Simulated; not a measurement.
C4H10 (SMILES CCCC)

Input file:

```
crystal:
  periodic: [false, false, false]
  atoms:
    - symbol: C
      position_ang: [-0.083126, -1.757856, -2.902715]
    - symbol: C
      position_ang: [-0.528989, -0.640520, -1.973467]
    - symbol: C
      position_ang: [0.409476, -0.419582, -0.794151]
    - symbol: C
      position_ang: [-0.036046, 0.698197, 0.134731]
    - symbol: H
      position_ang: [-0.781165, -1.892420, -3.743012]
    - symbol: H
      position_ang: [0.912387, -1.550763, -3.327691]
    - symbol: H
      position_ang: [-0.017082, -2.719476, -2.368423]
    - symbol: H
      position_ang: [-1.543073, -0.856700, -1.591985]
    - symbol: H
      position_ang: [-0.621111, 0.301865, -2.542726]
    - symbol: H
      position_ang: [1.423670, -0.203871, -1.175607]
    - symbol: H
      position_ang: [0.501209, -1.361842, -0.224625]
    - symbol: H
      position_ang: [0.661664, 0.832364, 0.975363]
    - symbol: H
      position_ang: [-0.101107, 1.659789, -0.399732]
    - symbol: H
      position_ang: [-1.031930, 0.491904, 0.559231]
basis:
  gaussian:
    orbitals: def2-TZVPD
output:
  forces: true
  orbitals: {seedname: orbitals}
hamiltonian:
  xc: {name: PBE0}
```

Run with:

```sh
dft run input.yaml --threads 2 --pin off --max-ram 4350MiB --events-out events.jsonl --progress --plain --runs-dir runs
```

Geometry: PBE0-D3(BJ)/def2-SVP.

Computed with an electronic-structure code, isolated molecule in a Gaussian basis; Kohn-Sham density functional theory, functional PBE0.

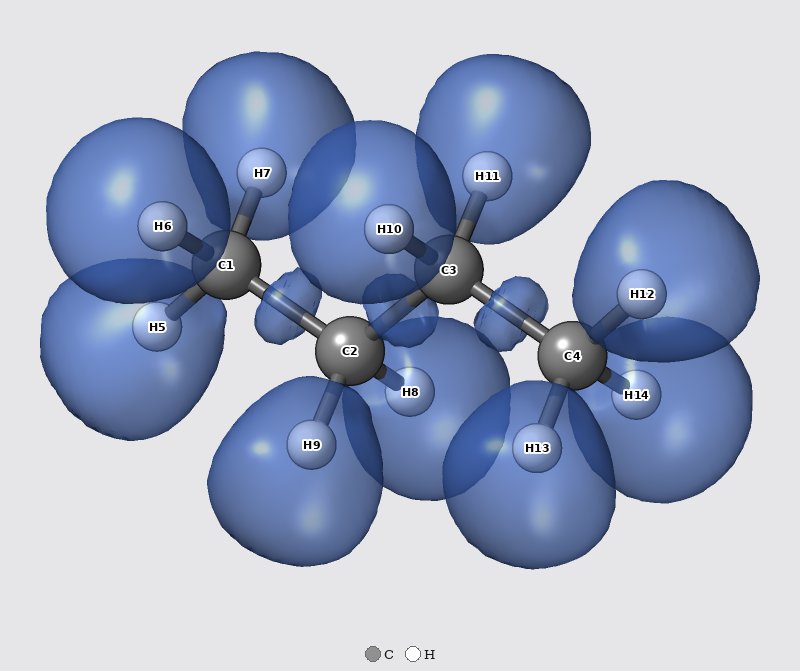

Figure 1. Isosurface of the electron localisation function at 0.85 (blue), seen at a tilt. Core shells and regions of very low density are left out.

Q: What do the ELF domains correspond to?

A: The ELF exceeds this value in three regions between bonded C–C atoms (shared pairs) and ten regions around hydrogen nuclei.


C–C (1.52 Å): the ELF peaks at about 0.95 between the atoms: a covalent bond. C–H (1.10 Å): the ELF climbs to about 1 towards the hydrogen, as it does in any bond to H; an ordinary covalent bond to hydrogen.

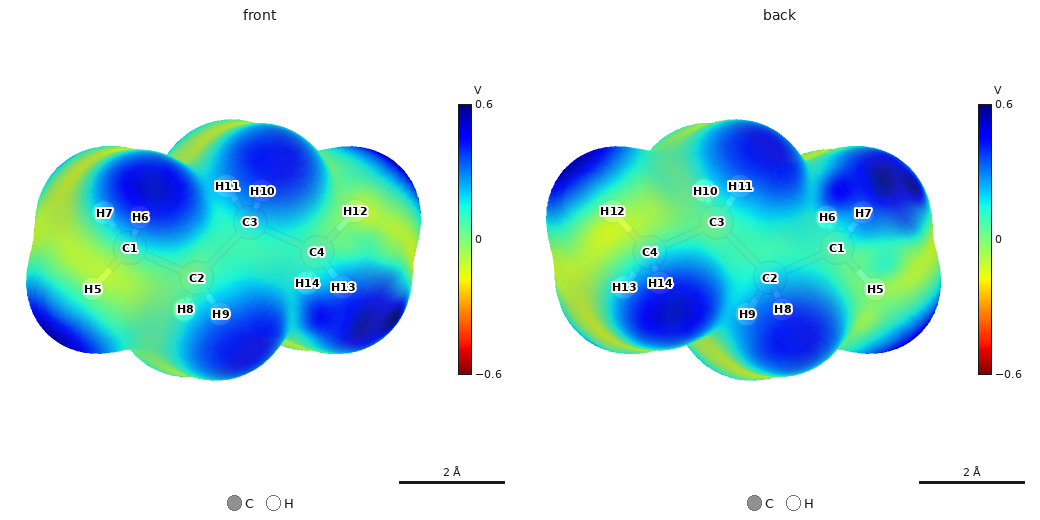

Figure 2. The electrostatic potential painted on the density surface at 0.002 e/bohr³, seen at a tilt and from behind; the colour scale runs from red (negative) to blue (positive).

Q: Where is the surface potential most negative and most positive?

A: The most negative region (about −0.1 V) lies over C1, C2, C3 and C4, the most positive (about +0.6 V) over the H atoms.

Q: How polar is the molecule by this calculation?

A: Its dipole moment is zero.

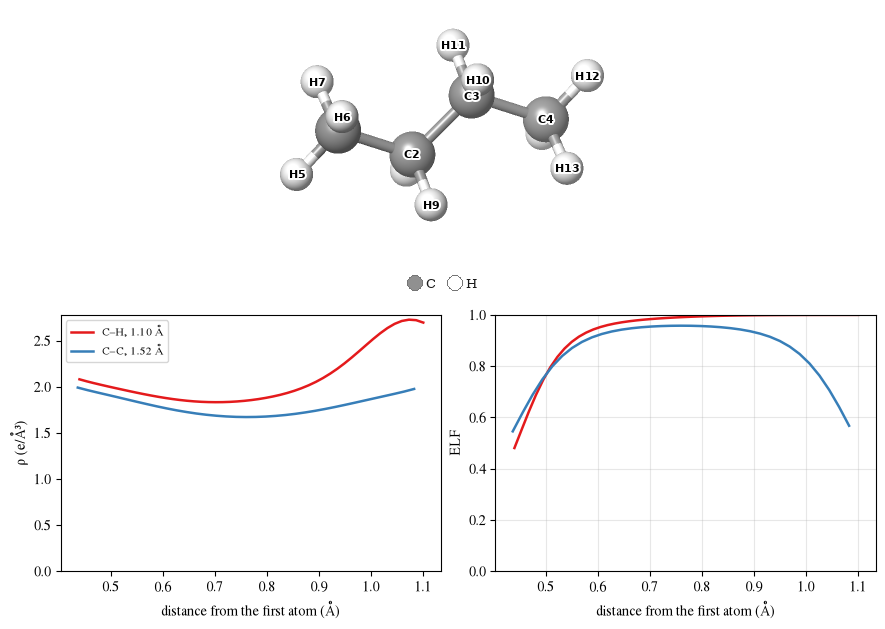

Figure 3. Electron density and ELF along straight lines between neighbouring atoms. The curves leave out the atomic cores. The structure is drawn too.

Q: What can be read from the curves?

A: C–H (1.10 Å): ρ at the midpoint is about 1.9 e/Å³; the ELF climbs to about 1 towards the hydrogen (an ordinary covalent bond to hydrogen).
C–C (1.52 Å): ρ at the midpoint is about 1.7 e/Å³; the ELF peaks at about 0.95 between the atoms: a covalent bond.

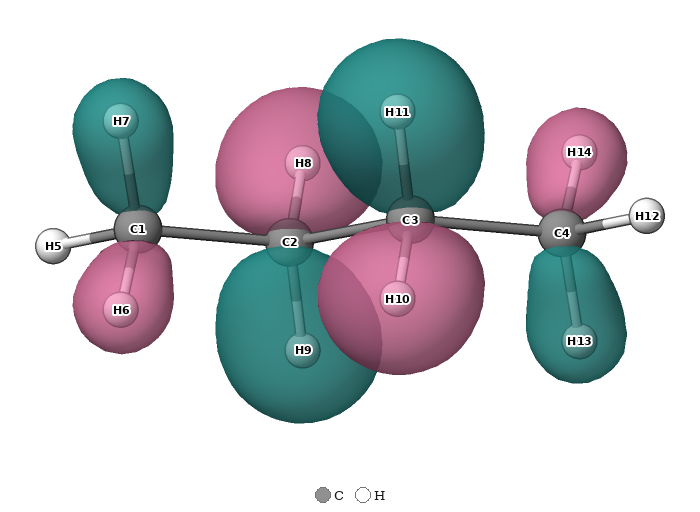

Figure 4. The HOMO at ±0.15 Å⁻³ᐟ² (teal and pink are the two phases), seen from one side.

Q: Describe this orbital and give its energy.

A: By Hirshfeld shares it lies mainly on C2 (15 %), C3 (15 %), H8 (10 %), H9 (10 %), H10 (10 %) and H11 (10 %); it is gerade (even under inversion). Its energy is −8.92 eV.

Run time: the run behind this (14 atoms in its input) took 14 s on 2 threads of AMD EPYC (Zen 3). The host was shared with other jobs. The program was a development build.
